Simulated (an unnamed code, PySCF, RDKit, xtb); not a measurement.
# C3H11AlS: which of the isomers drawn lies lowest?

Which of a sample of isomers of C3H11AlS is the most stable in the gas at 298.15 K, and what are its properties? The sample is small against all isomers, and the most stable one of this formula need not be in it. One structure proposed beforehand is put among the starts (marked given), to see whether the search confirms or beats it.

Plan: many cheap relaxations first (GFN2-xTB), then density-functional screening, relaxation at PBE0-D4/def2-SVP, vibrations (at GFN2-xTB) and a final energy. The numbers are computed, not measured.

1 further run of the same task is left out (set aside as unsound or not needed).

## (1) Drawing up candidates

Isomers were drawn by moving bonds and hydrogen atoms under normal valences; this is a sample, not all of them. O–O, O–halogen and N–halogen bonds and N–N–N chains are not drawn. That gives 12 candidates. 11 further drawn patterns joined in a later round (c655, c635, c422, c683, c500, c931, c587, c714 and others).

```csv
label,SMILES,spin
c025,C[CH2][Al@H-]([CH3])[SH2+],singlet
c063,C[CH2][AlH2-][SH+]C,singlet
c411,[CH3][AlH2-][CH2][SH+]C,singlet
c450,C[SH+]C[CH2][AlH3-],singlet
c630,[AlH3-][CH2]CC[SH2+],singlet
c666,[CH3][Al-]([CH3])([CH3])[SH2+],singlet
c703,C[CH2][AlH2-][CH2][SH2+],singlet
c724,C[SH+][AlH-]([CH3])[CH3],singlet
c779,CC[CH2][AlH2-][SH2+],singlet
c873,[CH3][AlH-]([CH3])[CH2][SH2+],singlet
c926,CC[S@+](C)[AlH3-],singlet
c938,[CH3][AlH2-][CH2]C[SH2+],singlet
```

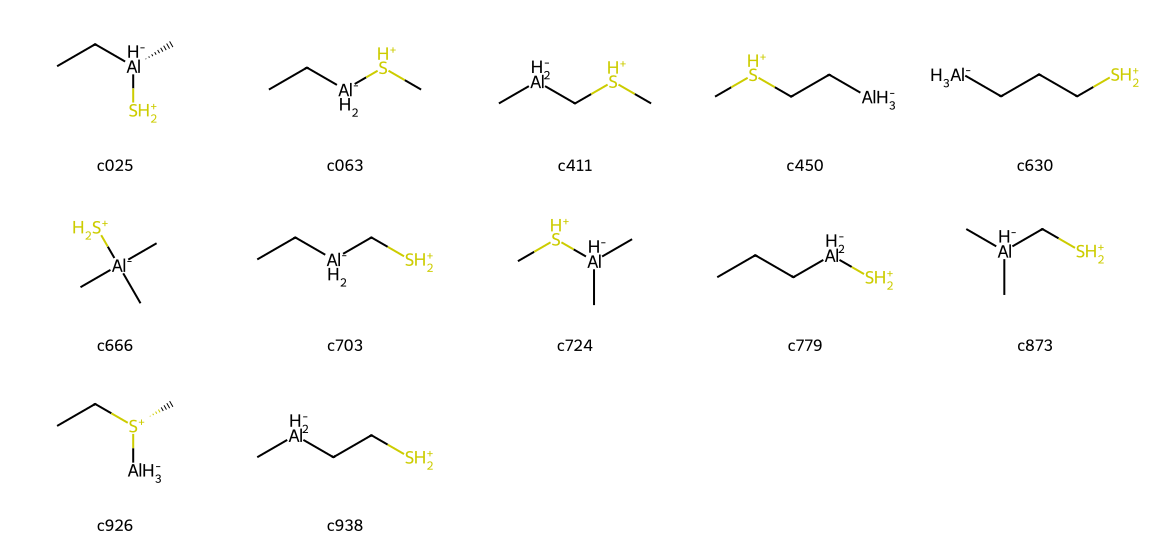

Structural formulas of the candidates.

Candidates are built by distance geometry, with a force field where one applies, in up to four conformers (letters a to d).

## (2) First filter: tight binding

All 58 starts are relaxed the same way. One of them, c587a (drawn by moving bonds of c926a, generation 1, embedded by distance geometry and UFF), in full:

File start.xyz:

```xyz
16
c587a
C     -1.788827     1.661322    -0.713598
C     -0.441611    -0.959427    -0.530512
C     -0.633117    -1.354383    -1.977589
Al     1.216581    -1.770641     0.210982
S     -0.231601     0.812630    -0.370314
H     -2.106529     1.495706    -1.703542
H     -1.670381     2.720508    -0.460635
H     -2.574499     1.216338     0.036012
H      0.689458     1.286297    -1.290224
H     -1.302933    -1.253106     0.105196
H     -1.561320    -0.882162    -2.325888
H      0.234880    -0.989902    -2.624264
H     -0.761015    -2.427396    -2.016478
H      1.074698    -3.391841     0.143166
H      1.386503    -1.387562     1.750433
H      2.495851    -1.326216    -0.611011
```

Run with:

```bash
$ xtb start.xyz --gfn 2 --opt
```

Log (excerpt; [...] marks lines left out):

```text
* xtb version 6.7.1
[...]
          :  # basis functions                  43          :
[...]
          :  # electrons                        32          :
[...]
          :  Hamiltonian                  GFN2-xTB          :
[...]
          :  net charge                          0          :
          :  unpaired electrons                  0          :
[...]
   *** convergence criteria satisfied after 13 iterations ***
[...]
   *** GEOMETRY OPTIMIZATION CONVERGED AFTER 31 ITERATIONS ***
[...]
   *** convergence criteria satisfied after 3 iterations ***
[...]
         ::                     SUMMARY                     ::
         :::::::::::::::::::::::::::::::::::::::::::::::::::::
         :: total energy             -16.292101153899 Eh    ::
         :: gradient norm              0.000835264579 Eh/a0 ::
         :: HOMO-LUMO gap              3.345126152303 eV    ::
         ::.................................................::
         :: SCC energy               -16.467305510959 Eh    ::
         :: -> isotropic ES            0.045777222037 Eh    ::
         :: -> anisotropic ES          0.008275556541 Eh    ::
         :: -> anisotropic XC          0.003625050121 Eh    ::
         :: -> dispersion             -0.012532703135 Eh    ::
         :: repulsion energy           0.175204357060 Eh    ::
         :: add. restraining           0.000000000000 Eh    ::
         :: total charge              -0.000000000000 e     ::
         :::::::::::::::::::::::::::::::::::::::::::::::::::::
[...]
        16        2.0000           -0.3678124             -10.0087 (HOMO)
        17                         -0.2448812              -6.6636 (LUMO)
[...]
          | TOTAL ENERGY              -16.292101153899 Eh   |
          | GRADIENT NORM               0.000835264579 Eh/α |
          | HOMO-LUMO GAP               3.345126152303 eV   |
           -------------------------------------------------
[...]
```

## (3) What the search left

58 of the 58 relaxations converged; the search merged 3 into others by its test of bonds and energy. 55 distinct structures remain, the lowest 22 here:

```csv
label,start,SMILES after,spin,energy (kcal/mol),note
c500a,drawn,CC(C)[SH+][AlH3-],singlet,0.0,
c500b,drawn,CC(C)[SH+][AlH3-],singlet,0.7,
c635b,drawn,CCC[SH+][AlH3-],singlet,1.4,
c635a,drawn,CCC[SH+][AlH3-],singlet,2.0,
c926a,drawn,CC[S@+](C)[AlH3-],singlet,3.3,
c926b,drawn,CC[S@+](C)[AlH3-],singlet,3.9,
c655b,drawn,CC[SH+][AlH2-][CH3],singlet,15.6,
c630b,drawn,[AlH3].[CH3][CH2][CH2][SH] ‡,singlet,15.6,fell apart
c655a,drawn,CC[SH+][AlH2-][CH3],singlet,16.8,
c779b,drawn,CC[CH2][AlH2-][SH2+],singlet,19.5,
c779d,drawn,CC[CH2][AlH2-][SH2+],singlet,19.5,
c779c,drawn,CC[CH2][AlH2-][SH2+],singlet,19.9,
c422a,drawn,[CH3][AlH2-][S+](C)C,singlet,20.1,
c779a,drawn,CC[CH2][AlH2-][SH2+],singlet,21.1,
c063c,drawn,C[CH2][AlH2-][SH+]C,singlet,22.9,
c063a,drawn,C[CH2][AlH2-][SH+]C,singlet,23.3,
c714a,drawn,C[CH](C)[AlH2-][SH2+],singlet,23.3,
c714b,drawn,C[CH](C)[AlH2-][SH2+],singlet,23.5,
c187b,drawn,[AlH3][SH2].[CH2][CH][CH3] ‡,singlet,23.5,loosely bound
c063b,drawn,C[CH2][AlH2-][SH+]C,singlet,23.7,
c724a,drawn,C[SH+][AlH-]([CH3])[CH3],singlet,31.9,
c025c,drawn,C[CH2][Al@H-]([CH3])[SH2+],singlet,32.9,
```

‡ marks the bonded skeleton alone, with all bonds drawn single: no Lewis structure was assigned that passes a check against the bond lengths.

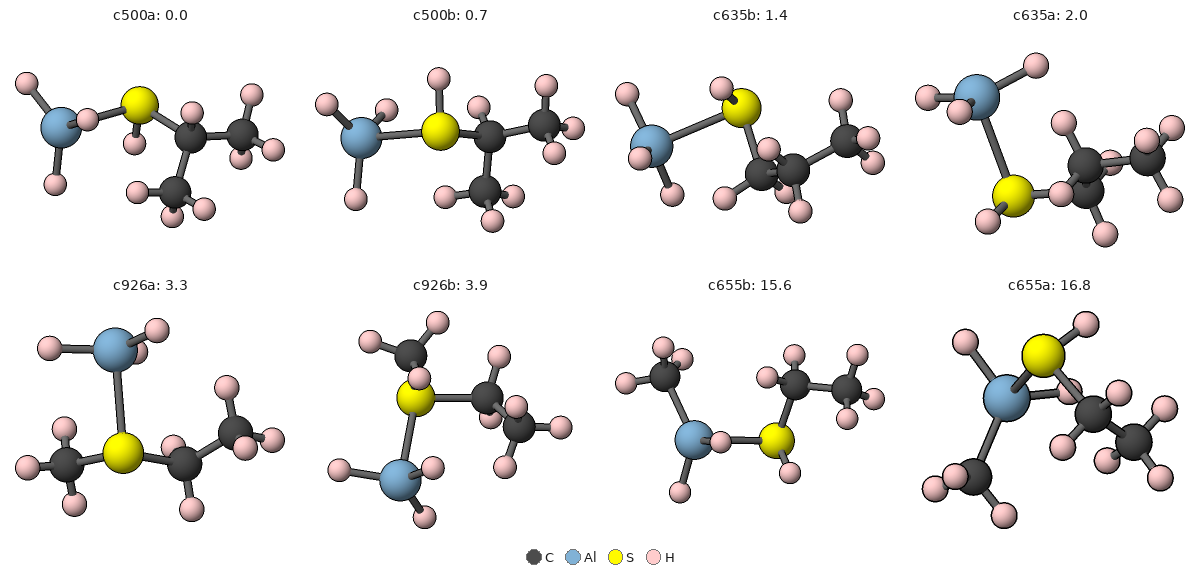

The 8 lowest minima that did not fall apart, with their GFN2-xTB energies in kcal/mol.

## (4) Screening with a density functional

A choice of the minima (the low ones first, few conformers of a pattern, up to a cap) and the lowest that fell apart get a single point at r2SCAN-D4/def2-SVP on the tight-binding geometry, and one at HF/STO-3G for comparison. Some singlets are also tried as triplets at the same geometry (label ending in t). Within 30 kcal/mol but not screened, among others: c779c, c422a, c779a, c063c, c063a, c714a, c714b, c187b, c063b. The first, c666a:

File input.yaml:

```yaml
basis:
  gaussian:
    orbitals: def2-SVP
crystal:
  periodic: [false, false, false]
  atoms:
    - {symbol: C, position_ang: [-0.421753, 1.436855, -1.321671]}
    - {symbol: C, position_ang: [2.048965, 0.138936, 0.744221]}
    - {symbol: C, position_ang: [-0.519491, -1.875199, -0.430531]}
    - {symbol: Al, position_ang: [0.310659, -0.062527, -0.209616]}
    - {symbol: S, position_ang: [-1.183411, 0.551194, 1.911341]}
    - {symbol: H, position_ang: [0.102062, 1.470606, -2.283368]}
    - {symbol: H, position_ang: [-0.283160, 2.431572, -0.880494]}
    - {symbol: H, position_ang: [-1.486266, 1.350877, -1.573821]}
    - {symbol: H, position_ang: [2.203746, 1.150291, 1.137933]}
    - {symbol: H, position_ang: [2.147781, -0.542818, 1.597116]}
    - {symbol: H, position_ang: [2.907809, -0.065294, 0.096196]}
    - {symbol: H, position_ang: [-0.408807, -2.528703, 0.443499]}
    - {symbol: H, position_ang: [-0.025968, -2.404929, -1.252784]}
    - {symbol: H, position_ang: [-1.586387, -1.872004, -0.687220]}
    - {symbol: H, position_ang: [-1.913813, 1.319704, 1.113424]}
    - {symbol: H, position_ang: [-1.915167, -0.521161, 1.640076]}
hamiltonian:
  xc: {name: r2SCAN}
  dispersion: d4
scf:
  lower_state_search: off
output:
  orbitals: {seedname: orbitals}
```

Run with:

```bash
$ dft run input.yaml --threads 2 --pin off --max-ram 6090MiB --events-out events.jsonl --progress --plain --runs-dir runs
```

Log (excerpt; [...] marks lines left out):

```text
Warning: RAYON_NUM_THREADS=2 ignored (pool sized by the plan → 2); use --threads N
Functional definition: r2SCAN
  name "r2SCAN"
[...]
1510 factors; their error is unknown
[...]
mean field -20712.12281850 eV, -761.1564743987 hartree, gradient 1.7e-6 eV, S^2 0.000000; 0 other end points of the search recorded, 0 dependent functions left out
reference -20712.12283055 eV, -761.1564748416 hartree; 29, 29 occupied and 104, 104 virtual orbitals, 1510 factors
Total energy: -20712.21472510 eV, -761.1598519040 hartree
Checks for a lower state left out: stability, starts, cluster_reference, orbital_swaps, neighbouring_geometries, increment
```

It took 3 s on 2 threads of Arm Neoverse V1, shared host; peak memory 0.17 GiB.

Relative energies in kcal/mol, each column from its lowest structure that stays in one piece:

```csv
label,SMILES,spin,GFN2-xTB,HF/STO-3G,r2SCAN-D4/def2-SVP
c666a,[CH3][Al-]([CH3])([CH3])[SH2+],singlet,41.7,0.0,0.0
c655a,CC[SH+][AlH2-][CH3],singlet,16.8,21.2,16.4
c655b,CC[SH+][AlH2-][CH3],singlet,15.6,24.1,17.9
c500b,CC(C)[SH+][AlH3-],singlet,0.7,32.9,21.2
c779d,CC[CH2][AlH2-][SH2+],singlet,19.5,28.8,21.5
c779b,CC[CH2][AlH2-][SH2+],singlet,19.5,28.7,21.8
c500a,CC(C)[SH+][AlH3-],singlet,0.0,33.4,21.9
c926a,CC[S@+](C)[AlH3-],singlet,3.3,31.4,23.3
c926b,CC[S@+](C)[AlH3-],singlet,3.9,31.1,23.8
c635a,CCC[SH+][AlH3-],singlet,2.0,33.6,24.2
c635b,CCC[SH+][AlH3-],singlet,1.4,36.8,25.7
c630b,[AlH3].[CH3][CH2][CH2][SH] ‡,singlet,15.6,59.6,40.8
c666at,[CH3][Al-]([CH3])([CH3])[SH2+],triplet,–,–,138.7
c655at,CC[SH+][AlH2-][CH3],triplet,–,–,153.8
```

‡ marks the bonded skeleton alone, with all bonds drawn single: no Lewis structure was assigned that passes a check against the bond lengths.

Measured from c666a, GFN2-xTB misplaces c635b by 66 kcal/mol against r2SCAN-D4/def2-SVP, so minima dropped on its energies alone could hide the lowest isomer.

## (5) Starts that the search flagged

The search flagged some starts as rearranged, broken or without a Lewis structure after GFN2-xTB; these are relaxed at r2SCAN-D4/def2-SVP instead (label ending in r). The first, c630ar:

File input.yaml:

```yaml
crystal:
  periodic: [false, false, false]
  atoms:
    - symbol: C
      position_ang: [0.126477, 0.104160, -0.507089]
    - symbol: C
      position_ang: [0.472316, -0.670300, 0.742987]
    - symbol: C
      position_ang: [-0.725929, -1.041380, 1.563273]
    - symbol: Al
      position_ang: [1.736038, 0.628743, -1.558426]
    - symbol: S
      position_ang: [-1.679579, -2.312535, 0.782690]
    - symbol: H
      position_ang: [2.576527, -0.700391, -1.927374]
    - symbol: H
      position_ang: [2.676174, 1.614951, -0.661164]
    - symbol: H
      position_ang: [1.335975, 1.401499, -2.925272]
    - symbol: H
      position_ang: [-0.506176, -0.553978, -1.198124]
    - symbol: H
      position_ang: [-0.469726, 1.039687, -0.267423]
    - symbol: H
      position_ang: [1.063121, -1.560757, 0.502695]
    - symbol: H
      position_ang: [1.167739, -0.015884, 1.347465]
    - symbol: H
      position_ang: [-1.412033, -0.116596, 1.767369]
    - symbol: H
      position_ang: [-0.414523, -1.393536, 2.576881]
    - symbol: H
      position_ang: [-0.910486, -3.402533, 0.638573]
    - symbol: H
      position_ang: [-2.758026, -2.620821, 1.515918]
basis:
  gaussian: {orbitals: def2-SVP}
hamiltonian: {xc: {name: r2SCAN}, dispersion: d4}
scf: {lower_state_search: "off"}
relax: {f_tol: 0.01}
output: {orbitals: {seedname: orbitals}}
```

Run with:

```bash
$ dft run input.yaml --threads 2 --pin off --max-ram 6090MiB --events-out events.jsonl --progress --plain --runs-dir runs
```

Log (excerpt; [...] marks lines left out):

```text
Warning: RAYON_NUM_THREADS=2 ignored (pool sized by the plan → 2); use --threads N
[...]
[... 2 set-up lines as earlier in the session ...]
[...]
1510 factors; their error is unknown
[...]
mean field -20706.75236859 eV, -760.9591140047 hartree, gradient 4.0e-6 eV, S^2 0.000000; 0 other end points of the search recorded, 0 dependent functions left out
[...]
reference -20706.75238304 eV, -760.9591145360 hartree; 29, 29 occupied and 104, 104 virtual orbitals, 1510 factors
[...]
Atom 12 at    -1.123962    -0.110893     2.103691 Å, force     0.000303     0.000311    -0.000921 eV/Å
Atom 13 at    -0.442896    -1.720800     2.559324 Å, force     0.000062     0.001127    -0.000766 eV/Å
Atom 14 at    -1.170193    -2.749022     0.064894 Å, force    -0.001803     0.002508     0.001198 eV/Å
Atom 15 at    -2.471739    -2.555455     1.551500 Å, force     0.000956     0.001634    -0.001741 eV/Å
Dipole moment:    -1.986723    -1.581542     1.701559 e Å
Checks for a lower state left out: stability, starts, cluster_reference, orbital_swaps, neighbouring_geometries, increment
```

It took 85 s on 2 threads of Arm Neoverse V1, shared host; peak memory 0.18 GiB.

Energies at r2SCAN-D4/def2-SVP after that relaxation, from the lowest structure of the screen (which was not relaxed at this level):

```csv
label,SMILES,spin,energy (kcal/mol)
c630ar,[AlH3-][CH2]CC[SH2+],singlet,100.9
```

(Continued in part 2 of 4.)
